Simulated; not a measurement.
# Ba on Zr(0001): the work function

The potential energy of an electron, averaged over planes parallel to the surface, for a clean slab of Zr(0001) and one with Ba on its upper face (PBE). Zero is each slab's Fermi level.

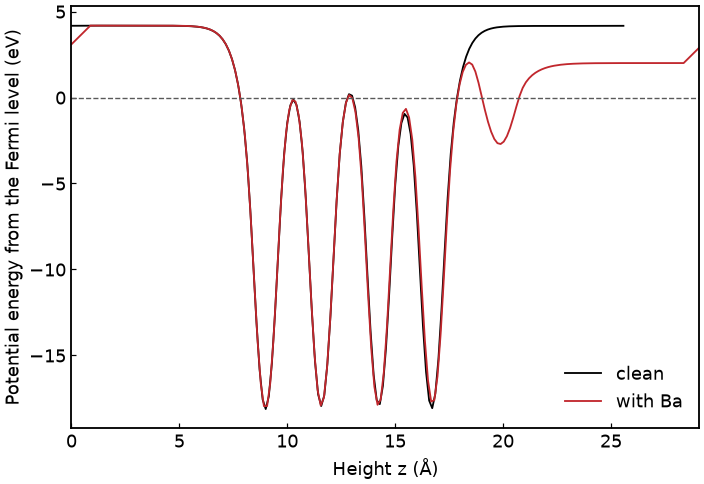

There is one Ba atom to 36.1 Å² of surface. Ba lowers the work function of the covered face from 4.17 to 2.00 eV; the bare lower face of the same slab stays at 4.18 eV. A drop means that the layer carries a dipole with its positive end outwards, of 0.43 e Å for each adsorbate. The slopes at the cell's edges are the counter-step of the dipole correction.

Unless a measurement is named, the values are calculated.

Measured cost of the runs behind these results (PBE, cutoff 420 eV), all on 4 threads of Arm Neoverse V1, shared host:

| run | formula | atoms | k-mesh | wall time |
| --- | --- | --- | --- | --- |
| relaxation of atoms | Zr | 4 | 12×12×1 | 14 s |
| relaxation of atoms and DOS | BaZr16 | 17 | 6×6×1 | 2.7 min |
